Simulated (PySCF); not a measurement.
Run report: Ne⁺, atomic calculation

Ne⁺, configuration 1s2 2s1 2p5 3s1, multiplicity 4. Computed at this level: unrestricted LDA, x2c-TZVPPall plus 1 even-tempered diffuse shell per l, spin-free X2C-1e, Gaussian nucleus (PySCF).

## The input
```python
from pyscf import gto, scf, dft, mp, cc
import basis_set_exchange as bse
mol = gto.M(atom="Ne 0 0 0", charge=1, spin=3, symmetry="D2h",
            basis=gto.basis.parse(bse.get_basis("x2c-TZVPPall", elements=["Ne"], fmt="nwchem", augment_diffuse=1)),
            nucmod="G")
mf = dft.UKS(mol, xc="LDA,VWN").sfx2c1e()
mf.irrep_nelec = {'Ag': (3, 1), 'B1u': (1, 1), 'B2u': (1, 1), 'B3u': (1, 0)}
mf.kernel()
```

The script is an equivalent of what the driver set up; the driver started from orbitals of its own, so the log can be shorter than this script's would be, and it computed the properties (radii, ⟨L²⟩, response) afterwards. It held the occupations shell by shell, which the script's counts by irreducible representation don't always enforce.

## The program's output (extracts)
```
damping factor = 0
level_shift factor = 0
DIIS = <class 'pyscf.scf.diis.CDIIS'>
diis_start_cycle = 1
diis_space = 10
diis_damp = 0
SCF conv_tol = 1e-09
SCF conv_tol_grad = None
number electrons alpha = 6  beta = 3
XC functionals = LDA,VWN
    P. A. M. Dirac.,  Math. Proc. Cambridge Philos. Soc. 26, 376 (1930)
    F. Bloch.,  Z. Phys. 57, 545 (1929)
    S. H. Vosko, L. Wilk, and M. Nusair.,  Can. J. Phys. 58, 1200 (1980)
cycle= 1 E= -125.700513453613  delta_E= -0.00901  |g|= 0.0248  |ddm|= 0.204
cycle= 2 E= -125.700550275946  delta_E= -3.68e-05  |g|= 0.00919  |ddm|= 0.037
cycle= 3 E= -125.700564780302  delta_E= -1.45e-05  |g|= 0.00255  |ddm|= 0.00724
cycle= 4 E= -125.700566081231  delta_E= -1.3e-06  |g|= 4.63e-05  |ddm|= 0.00185
cycle= 5 E= -125.700566081784  delta_E= -5.53e-10  |g|= 4.7e-07  |ddm|= 3.59e-05
converged SCF energy = -125.700566081784  <S^2> = 3.7508393  2S+1 = 4.0004196
```

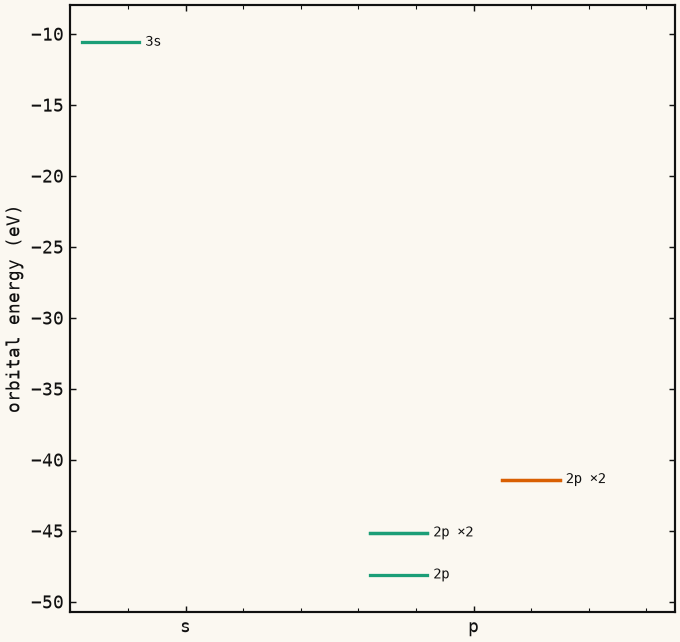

**Figure 1.** Orbital energies of the mean field, from the top down to −48.1 eV, by angular momentum, α spin at the left of each column and β at the right; ×n counts the orbitals under one label. Empty levels that the record names by l alone aren't drawn. The highest filled orbital is 3s α at −10.6 eV, the lowest empty one s β at −63.8 eV.

## Key numbers

```
      quantity                      value
       outcome                  converged
  total energy        −125.700566 hartree
          ⟨S²⟩                      3.751
          ⟨L²⟩                       2.00
SCF iterations                          5
      hardware  1 CPU thread, shared host
```

## Notes

The driver held the occupations shell by shell, and empty s levels lie below the filled 2p. This is not the ground configuration of the species.
